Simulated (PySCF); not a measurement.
**C3H11N2PSi: NMR shielding calculation**

- system: C3H11N2PSi
- method: GIAO PBE0/ANO-RCC-VDZP NMR shielding, non-relativistic, gas phase (PySCF 2.14.0)

The geometry comes from this level: GFN2-xTB. Figures and captions count atoms from 1; the log counts them from 0 in places.

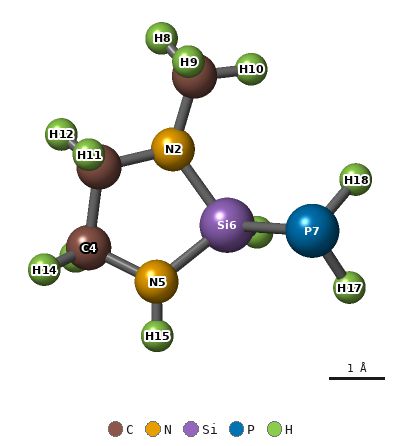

Figure 1. The input geometry (ball-and-stick view, seen at a tilt; atoms are numbered from 1 in the order of the input).

## Input file
```
{"job": {"kind": "nmr", "xc": "PBE0", "basis": "ANO-RCC-VDZP", "pop": false}, "charge": 0, "multiplicity": 1}
C     -0.132846     2.082172    -0.199636
N     -0.392879     0.670771    -0.205957
C     -1.299237     0.206374     0.816962
C     -1.362681    -1.311945     0.702677
N     -0.026544    -1.736302     0.350616
Si     0.684813    -0.575137    -0.697441
P      2.850954    -0.333269    -0.169079
H     -1.059033     2.635873    -0.382605
H      0.284728     2.419836     0.757726
H      0.576372     2.316806    -0.990025
H     -0.937300     0.495783     1.813814
H     -2.289051     0.653086     0.670703
H     -2.090553    -1.594081    -0.069433
H     -1.668572    -1.765351     1.649377
H      0.072715    -2.730999     0.239010
H      0.452965    -0.749850    -2.148763
H      3.277453    -1.327961    -1.029378
H      3.049935     0.650511    -1.120226
```

The first line tells a small driver script what to run in PySCF; the rest is the geometry in Å.

Run on 1 CPU thread, shared host.

Launch command:
```bash
OMP_NUM_THREADS=1 python <driver script> task.json out
```

## Log
```
coarse grid: 15456 points
cycle   1  E = -860.5120415088  dE =  8.829e-01  |g| = 4.714e-01  |ddm| = 5.698e+00
cycle   2  E = -860.4661912094  dE =  4.585e-02  |g| = 6.573e-01  |ddm| = 1.403e+00
cycle   3  E = -860.5654139548  dE = -9.922e-02  |g| = 6.418e-02  |ddm| = 8.804e-01
cycle   4  E = -860.5662383921  dE = -8.244e-04  |g| = 2.440e-02  |ddm| = 8.445e-02
cycle   5  E = -860.5663736855  dE = -1.353e-04  |g| = 7.178e-03  |ddm| = 3.072e-02
cycle   6  E = -860.5663839546  dE = -1.027e-05  |g| = 2.442e-03  |ddm| = 9.515e-03
cycle   7  E = -860.5663852819  dE = -1.327e-06  |g| = 4.937e-04  |ddm| = 3.124e-03
final grid: 138552 points
cycle   8  E = -860.5642336823  dE = -3.237e-05  |g| = 8.351e-03  |ddm| = 4.054e-02
cycle   9  E = -860.5642214642  dE =  1.222e-05  |g| = 1.100e-02  |ddm| = 2.325e-02
cycle  10  E = -860.5642516649  dE = -3.020e-05  |g| = 1.231e-03  |ddm| = 1.421e-02
cycle  11  E = -860.5642519862  dE = -3.213e-07  |g| = 1.870e-04  |ddm| = 1.259e-03
cycle  12  E = -860.5642519929  dE = -6.644e-09  |g| = 5.870e-05  |ddm| = 2.184e-04
cycle  13  E = -860.5642519935  dE = -6.157e-10  |g| = 2.808e-05  |ddm| = 9.033e-05
```

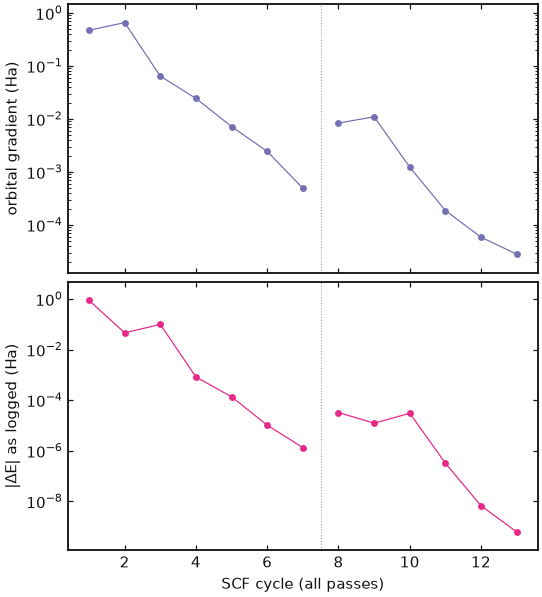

Figure 2. Convergence of the self-consistent field: orbital gradient and size of the energy change against the SCF cycle. The dotted line marks the change from a coarse to the final integration grid. The first 7 cycles use a coarse grid, the final grid takes over at cycle 8, and the field converges after 13 cycles in all.

```
converged SCF energy = -860.5642519935

GIAO shielding tensors (ppm)
atom      isotropic    diamagn.    paramagn.     s11        s22        s33       span
  0 C      156.189     239.093     -82.903    132.496    146.294    189.778     57.282
  1 N      234.488     315.837     -81.350    195.088    250.338    258.038     62.950
  2 C      135.891     239.192    -103.301    112.069    129.803    165.801     53.732
  3 C      144.390     238.077     -93.686    124.354    140.383    168.433     44.079
  4 N      226.532     308.952     -82.419    189.669    230.287    259.641     69.972
  5 Si     409.751     892.405    -482.654    358.582    422.939    447.733     89.150
  6 P      657.150     977.858    -320.707    614.501    673.040    683.910     69.409
  7 H       29.160      29.141       0.019     24.342     26.651     36.487     12.145
  8 H       29.292      30.145      -0.853     24.638     27.452     35.786     11.147
  9 H       28.955      30.790      -1.835     23.925     27.890     35.051     11.125
 10 H       28.820      31.020      -2.200     24.877     26.415     35.169     10.291
 11 H       28.911      29.938      -1.026     25.044     26.716     34.975      9.931
 12 H       28.280      29.818      -1.538     22.783     26.500     35.557     12.774
 13 H       28.378      28.496      -0.118     23.834     26.403     34.898     11.063
 14 H       31.133      32.888      -1.755     22.284     28.809     42.305     20.022
 15 H       25.355      32.059      -6.704     20.957     23.685     31.425     10.468
 16 H       31.081      30.118       0.963     26.197     28.156     38.890     12.693
 17 H       31.011      31.320      -0.310     25.724     29.037     38.271     12.547
```

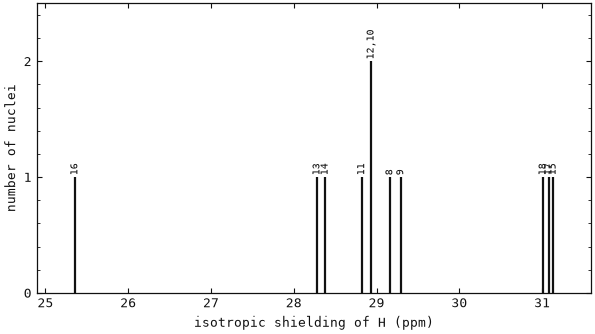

Figure 3. Isotropic shieldings of the hydrogen nuclei in this fixed geometry, labelled by atom number; shielding grows to the right, so chemical shift grows to the left. The least shielded is H16 (25.4 ppm), the most shielded H15 (31.1 ppm).

## Results in brief

- outcome: converged
- total energy: −860.564252 hartree
- HOMO: −6.08 eV
- LUMO: 0.21 eV
- dipole moment: 1.26 D
- isotropic shielding, C: 135.9 to 156.2 ppm
- isotropic shielding, N: 226.5 to 234.5 ppm
- isotropic shielding, Si: 409.8 ppm
- isotropic shielding, P: 657.2 ppm
- isotropic shielding, H: 25.4 to 31.1 ppm
- wall time: 59 s
- peak memory: 0.84 GiB

## Remarks

Settings chosen away from the usual ones: PBE0/ANO-RCC-VDZP.

Hardware: one thread of Intel Xeon Platinum 8259CL. The machine was shared with other jobs.
